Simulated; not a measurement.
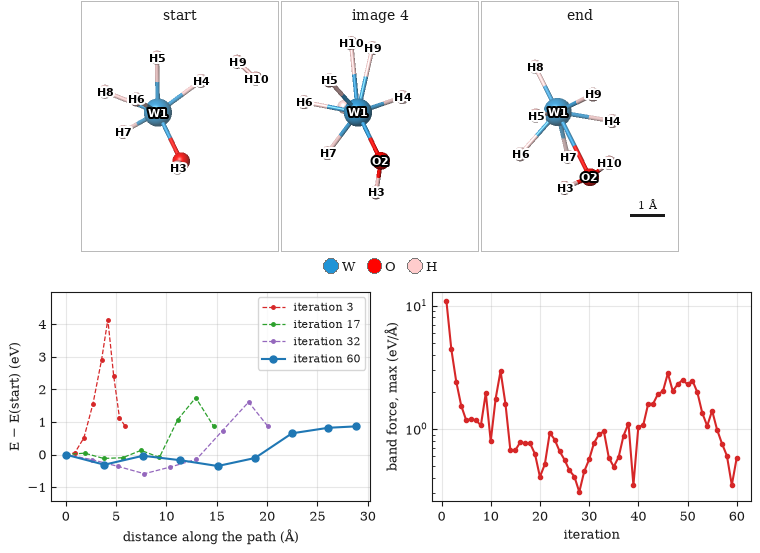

A nudged-elastic-band calculation for WH8O, made up at the start of WH6O and H₂. Images are numbered from 0 (start) to 8 (end). The plot follows the band through its iterations. The picture is a ball-and-stick view, seen from a free direction.

Method: RKS PBE0/def2-mTZVP. Set-up: 7 movable images; climbing image; force threshold 0.03 eV/Å; iteration limit 60; starting path through a guess of the saddle point.

Did the band converge, and can the barrier be trusted?

Answer. The result isn't final. The band hadn't converged when the run stopped after 60 iterations. The largest component of the band force went from 11 to 0.58 eV/Å. The first iteration put the highest image at 6.92 eV. Relative to the start the highest point is image 8 at +0.87 eV and the end lies at +0.87 eV, but the profile dips to −0.35 eV at image 4 on the way, so there may be an intermediate minimum, or an end is no minimum.

Limits of the set-up: the start holds two separate molecules, 3.1 Å apart at their closest, whose relative position is a soft coordinate and is computed without a dispersion correction.

Cost: 23 min on 1 thread of Arm Neoverse V2, with other jobs on the host, peak memory 0.17 GiB.
